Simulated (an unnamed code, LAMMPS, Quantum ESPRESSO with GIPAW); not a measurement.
# What 27Al, 137Ba and 17O NMR sees in a model aluminate glass

The model is an aluminate glass of 28 atoms, Al8Ba4O16, relaxed by DFT.

```xyz
28
Lattice="7.5786 -0.2131 -0.2974 -0.2131 7.4933 0.3433 -0.2974 0.3433 7.4883" Properties=species:S:1:pos:R:3 pbc="T T T"
Al    6.5165    6.8332    3.6916
Al    2.0544    3.0784    6.1138
Al    0.5534    7.6289    1.5912
Al    3.8958    5.6605    5.2474
Al    3.0223    2.0504    1.6110
Al    3.1280    0.3560    6.9414
Al    5.9754    1.5903    1.1692
Al    1.9534    0.3148    4.1532
Ba    5.4100    2.4090    4.7845
Ba    7.3420    5.1977    6.6402
Ba    1.0834    4.1856    2.9829
Ba    4.6645    5.1050    1.6590
O     0.1954    7.3292    5.1550
O    -0.3012    6.3475    2.5154
O     2.1056    2.9083    0.3760
O     3.6738    3.1105    2.8002
O     4.0431    6.6449    6.7235
O     2.7218    6.3931    4.1675
O     5.4797    5.5650    4.4049
O     3.4957    4.0182    5.7135
O     5.9801    0.8428    2.8092
O     4.2387    1.1181    0.6360
O     7.0739    0.7410    0.0949
O     0.5572    3.5761    5.3235
O     1.8120    6.8150    0.6249
O     1.7423    1.0885    2.5043
O     2.6260    1.3777    5.5230
O     6.3437    3.3150    1.1389
```

Atoms are numbered through the whole cell, in this order.

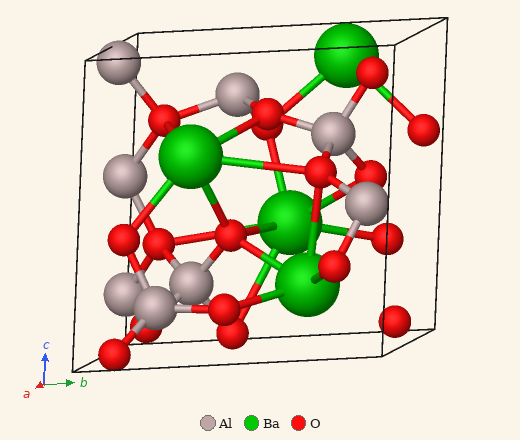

The relaxed model (aluminium light grey, barium green, oxygen red). Bonds to atoms that aren't drawn are left out. Some periodic images of atoms are drawn too.

| atom | surroundings | further | mean bond (Å) | bridge angle (°) |
| --- | --- | --- | --- | --- |
| Al1 | Al[4] | next 4 Al | 1.772 | 122 |
| Al2 | Al[4] | next 4 Al (an anion bridges three) | 1.799 | 131 |
| Al3 | Al[4] | next 5 Al (an anion bridges three) | 1.793 | 117 |
| Al4 | Al[4] | next 4 Al | 1.771 | 131 |
| Al5 | Al[4] | next 5 Al (an anion bridges three) | 1.783 | 125 |
| Al6 | Al[4] | next 6 Al (an anion bridges three) | 1.785 | 128 |
| Al7 | Al[4] | next 4 Al (an anion bridges three) | 1.800 | 121 |
| Al8 | Al[4] | next 6 Al (an anion bridges three) | 1.798 | 121 |
| Ba9 | Ba[7] | - | 2.929 | - |
| Ba10 | Ba[7] | - | 2.883 | - |
| Ba11 | Ba[7] | - | 2.862 | - |
| Ba12 | Ba[5] | - | 2.700 | - |
| O13 | bridging Al-O-Al | near 1 Ba | 1.742 | 116 |
| O14 | bridging Al-O-Al | near 3 Ba | 1.798 | 110 |
| O15 | bridging Al-O-Al | near 2 Ba | 1.769 | 125 |
| O16 | non-bridging Al-O | near 3 Ba | 1.721 | - |
| O17 | bridging Al-O-Al | near 1 Ba | 1.762 | 127 |
| O18 | bridging Al-O-Al | near 1 Ba | 1.754 | 127 |
| O19 | bridging Al-O-Al | near 3 Ba | 1.792 | 131 |
| O20 | bridging Al-O-Al | near 1 Ba | 1.760 | 138 |
| O21 | bridging Al-O-Al | near 1 Ba | 1.783 | 129 |
| O22 | O on 3 (AlAlAl) | - | 1.835 | - |
| O23 | bridging Al-O-Al | near 1 Ba | 1.746 | 113 |
| O24 | non-bridging Al-O | near 3 Ba | 1.765 | - |
| O25 | bridging Al-O-Al | near 1 Ba | 1.776 | 129 |
| O26 | O on 3 (AlAlAl) | near 1 Ba | 1.840 | - |
| O27 | O on 3 (AlAlAl) | near 1 Ba | 1.856 | - |
| O28 | non-bridging Al-O | near 3 Ba | 1.764 | - |

Q: Estimate the NMR parameters of these atoms (PBE; GIPAW shieldings, PAW field gradients).

Shifts follow from reference lines fitted to measured solids with this functional and these files. 27Al: δ = (560.1 − σ) / 0.902, zero at aqueous Al3+, fitted to 7 measured sites in Al2O3, Al2PO4(OH)3, Al2SiO5, AlOOH, AlPO4 and Na2Al2B2O7, with a scatter of 4.0 ppm (standard error over the points kept). Those crystals were relaxed in atoms and cell by the unnamed code on the PAW set used for this model (soft_1). The σ that goes into the line is σ_iso plus the shape term of a spherical sample, 8.5 ppm here. Of the shifts, all of 27Al (fitted from 12.6 to 70.3 ppm) lie beyond the fitted range, where the error can exceed the scatter.

σ_iso holds no macroscopic shape term. C_Q is for 27Al, 137Ba and 17O.

| atom | σ_iso (ppm) | span (ppm) | δ_iso (ppm) | C_Q (MHz) | η_Q |
| --- | --- | --- | --- | --- | --- |
| Al1 | 469.9 | 28.5 | 90.5 | 5.03 | 0.86 |
| Al2 | 479.2 | 48.0 | 80.1 | 8.26 | 0.53 |
| Al3 | 474.0 | 67.8 | 86.0 | -8.91 | 0.60 |
| Al4 | 478.6 | 19.5 | 80.8 | -3.40 | 0.20 |
| Al5 | 467.8 | 61.7 | 92.9 | -9.05 | 0.22 |
| Al6 | 474.6 | 45.6 | 85.2 | -5.91 | 0.63 |
| Al7 | 480.6 | 57.2 | 78.6 | 9.53 | 0.52 |
| Al8 | 479.9 | 41.2 | 79.4 | -7.74 | 0.34 |
| Ba9 | 5143 | 363 | - | 91.6 | 0.85 |
| Ba10 | 4961 | 337 | - | 75.7 | 0.82 |
| Ba11 | 4847 | 520 | - | 55.9 | 0.93 |
| Ba12 | 4910 | 501 | - | -77.3 | 0.24 |
| O13 | 145.7 | 68.1 | - | -1.68 | 0.90 |
| O14 | 101.3 | 82.0 | - | 2.16 | 0.89 |
| O15 | 157.2 | 26.3 | - | 2.65 | 0.42 |
| O16 | -25.5 | 210.2 | - | 1.26 | 0.69 |
| O17 | 149.4 | 81.4 | - | -2.29 | 0.48 |
| O18 | 179.9 | 28.9 | - | -1.86 | 0.96 |
| O19 | 155.5 | 57.8 | - | -1.91 | 0.54 |
| O20 | 146.8 | 71.7 | - | -2.42 | 0.75 |
| O21 | 114.8 | 135.1 | - | -2.67 | 0.27 |
| O22 | 191.6 | 42.1 | - | 3.15 | 0.48 |
| O23 | 186.0 | 44.6 | - | 2.66 | 0.65 |
| O24 | -68.9 | 255.2 | - | -2.07 | 0.57 |
| O25 | 152.6 | 84.2 | - | 2.30 | 0.98 |
| O26 | 187.7 | 43.2 | - | 2.99 | 0.46 |
| O27 | 192.6 | 22.7 | - | 3.32 | 0.46 |
| O28 | -22.1 | 146.1 | - | 1.94 | 0.53 |

Non-bridging oxygens have smaller couplings than bridging ones (mean P_Q 1.9 against 2.4 MHz), as their bonds to the modifiers are more ionic. The shares of structural units belong to this one small cell, cooled at 50 K/ps, and are not those of a real glass; strain and the lack of motion tend to raise C_Q of tetrahedral and modifier sites. Non-bridging oxygen on aluminium is rare in real glasses unless modifiers are in large excess, and a fast quench makes more of it. In tests on four oxide crystals this set-up gave field gradients 4 to 9 % above those of a second PAW code at oxygen, and 6 % below at Al in corundum. Spin-orbit coupling is missing, which matters for the heavy atoms and their light neighbours. Semilocal functionals place the empty d states of Ba too low, which deshields neighbouring O and F too much. The k mesh (2×2×2, shifted) is coarse and was not converged for this cell.

Wall times in the study that this comes from, which may hold more runs than are used here (PBE, BaAl2O4, 28 atoms, k-mesh 2×2×2), on shared hosts:

| program | run | cutoff | hardware | wall time |
| --- | --- | --- | --- | --- |
| unnamed code | SCF and fields at the nuclei | 420 eV | 4 threads of Intel Xeon 6975P-C (Granite Rapids) | 5.5 s |

Each time is that of one step. Some steps read the files of earlier runs, which need not all be listed here.

[Logs are printed without paths, hosts, clocks, repeated set-up lines and the standing remarks that a program may print on its own settings, such as how far it seeks lower states.]

[Hosts, paths, dates, database ids (printed as entryN), source tags and the programs' standing remarks are cut or masked in the printed files.]

[Where a shifted k mesh is named, it is that of the shielding runs; field gradients and relaxations by the unnamed code can have run on the unshifted mesh.]

[This study's Quantum ESPRESSO runs used a patched development version (8.0dev).]
